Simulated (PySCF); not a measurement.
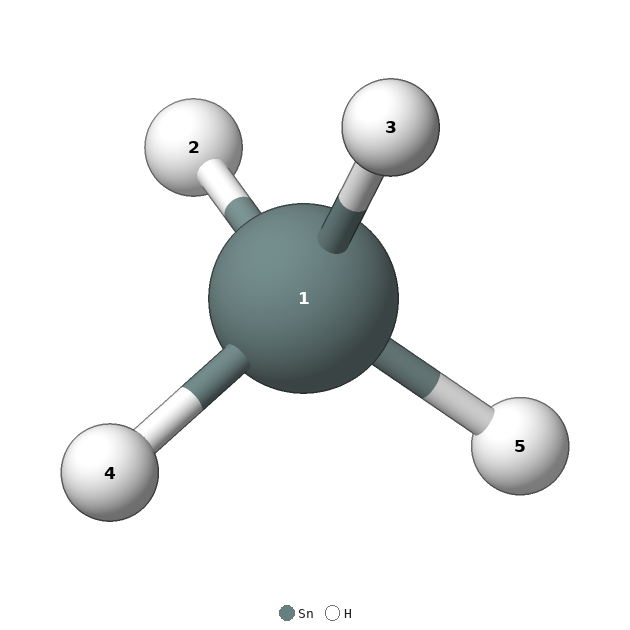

Numbered structure. Computed geometry: PBE0-D4/def2-TZVP optimisation. No frequency run is at hand to confirm it as a minimum.

Question: Describe the coordination of atom 1.

Answer: Sn1 has 4 neighbours (H2 at 1.70, H3 at 1.70, H4 at 1.70, H5 at 1.70 Å); the arrangement is tetrahedral.

Run time: a run of the PBE0-D4/def2-TZVP relaxation behind this (5 atoms in its input) took 7.3 s (wall time) on 4 threads of Arm Neoverse V1. The host was shared with other jobs.
